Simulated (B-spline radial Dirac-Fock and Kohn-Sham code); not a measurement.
The ion Bk⁵⁺ ([Rn] 5f6). Method: Dirac–Fock ΔSCF (average of configuration, Fermi nucleus, Breit and QED terms, no correlation) (computed with a B-spline radial code). Open shells are averaged over j.

A figure with this caption is to be made: «Bars give the relaxation, Breit and QED contributions (eV) to the binding energies of the deepest subshells, counted from the Koopmans value, on an axis that is logarithmic beyond ±1 eV.» What will it show?

For 1s (bound by 131.62 keV) relaxation contributes −109 eV, the Breit interaction −578 eV and QED −310 eV, so Breit is the largest correction there. For 3d5/2 the three are −36.7 eV, −7.2 eV and 0.28 eV. Relaxation is largest in size for 1s.

The result:

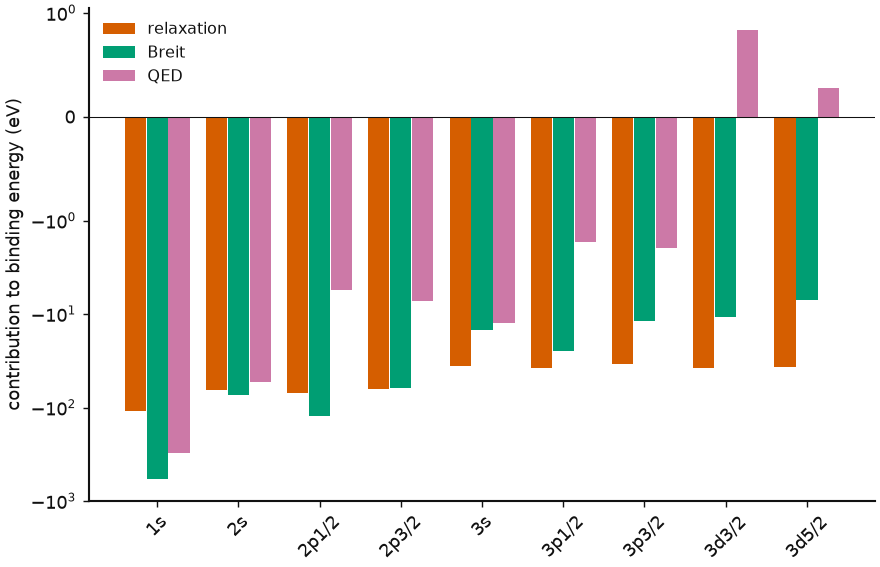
